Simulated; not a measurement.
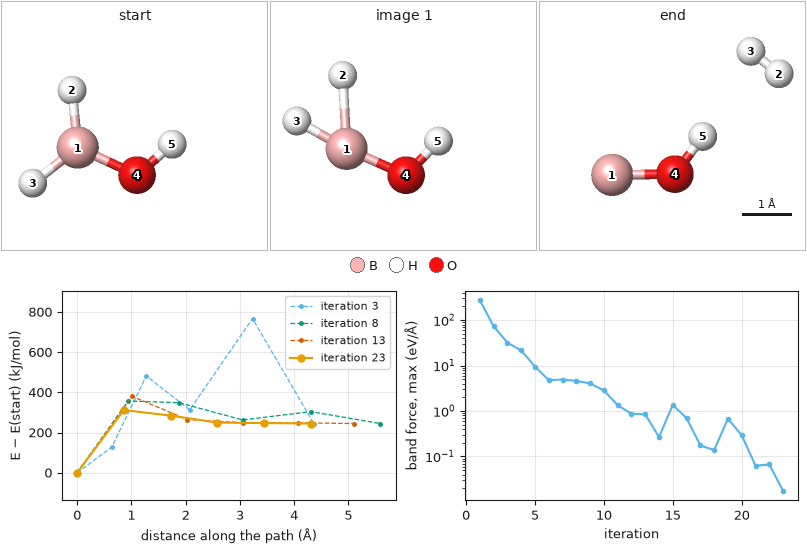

A nudged-elastic-band calculation for BH3O. Images are numbered from 0 (start) to 5 (end). The plot follows the band through its iterations. Style: ball-and-stick. Shown face on.

Computed with an electronic-structure code, RKS BLYP-D4/def2-TZVP.

Input
```yaml
crystal:
  periodic: [false, false, false]
  atoms:
    - { symbol: B, position_ang: [0.2652, -0.076486, 0.117839] }
    - { symbol: H, position_ang: [0.161688, -0.202191, 1.310033] }
    - { symbol: H, position_ang: [1.293236, 0.223751, -0.416384] }
    - { symbol: O, position_ang: [-0.807821, -0.274685, -0.698046] }
    - { symbol: H, position_ang: [-1.621203, -0.517088, -0.219841] }
basis:
  gaussian: { orbitals: def2-TZVP }
hamiltonian:
  xc: blyp
  dispersion: d4
neb:
  order_check: false
  images: 4
  f_tol: 0.03
  max_iterations: 60
  climbing: false
  final_atoms:
    - { symbol: B, position_ang: [-1.30115149, -0.3021635, -1.85065742] }
    - { symbol: H, position_ang: [0.9114697, -0.03472655, 1.54703923] }
    - { symbol: H, position_ang: [1.33804969, 0.11991121, 0.94981769] }
    - { symbol: O, position_ang: [-1.22503588, -0.38802092, -0.55301921] }
    - { symbol: H, position_ang: [-0.43223202, -0.24169923, 0.00042072] }
  initial_path:
    images:
      - { positions_ang: [[0.2652, -0.076486, 0.117839], [0.161688, -0.202191, 1.310033], [1.293236, 0.223751, -0.416384], [-0.807821, -0.274685, -0.698046], [-1.621203, -0.517088, -0.219841]] }
      - { positions_ang: [[0.16065445, -0.04774239, 0.06692263], [0.44277062, -0.10299358, 1.21841607], [1.32629084, 0.12593066, -0.164785], [-0.9693326, -0.17412008, -0.70839922], [-1.66928331, -0.64777361, -0.31855348]] }
      - { positions_ang: [[0.0561089, -0.01899877, 0.01600626], [0.72385325, -0.00379617, 1.12679914], [1.35934567, 0.02811033, 0.08681399], [-1.1308442, -0.07355517, -0.71875244], [-1.71736362, -0.77845922, -0.41726596]] }
      - { positions_ang: [[-0.2571614, -0.06413427, -0.37769302], [0.87380959, 0.02969672, 1.17420038], [1.36830841, 0.00734237, 0.36005433], [-1.21428718, -0.09622235, -0.68974708], [-1.47956943, -0.72338147, -0.37321361]] }
      - { positions_ang: [[-0.77915645, -0.18314889, -1.11417522], [0.89263964, -0.00251491, 1.36061981], [1.35317905, 0.06362679, 0.65493601], [-1.21966153, -0.24212163, -0.62138315], [-0.95590072, -0.48254035, -0.18639645]] }
      - { positions_ang: [[-1.30115149, -0.3021635, -1.85065742], [0.9114697, -0.03472655, 1.54703923], [1.33804969, 0.11991121, 0.94981769], [-1.22503588, -0.38802092, -0.55301921], [-0.43223202, -0.24169923, 0.00042072]] }
```

Launched with:
```bash
dft run input.yaml --threads 1 --pin off --max-ram 2048MiB --backend cpu --events-out ev --progress --plain --runs-dir out
```

Judge this run.

Answer. The run is converged, with reservations. The band converged in 23 iterations. The largest component of the band force went from 270 to 0.017 eV/Å. No image climbed, so unless symmetry puts the highest image on the saddle point, the true maximum along this path can be higher. The first iteration put the highest image at 6830.9 kJ/mol. The highest point, image 1, lies 311.7 kJ/mol above the start and 67.0 kJ/mol above the end; the end is at +244.7 kJ/mol relative to the start.

Cost: 95 s on 1 thread of Arm Neoverse V1, with other jobs on the host, peak memory 0.1 GiB.
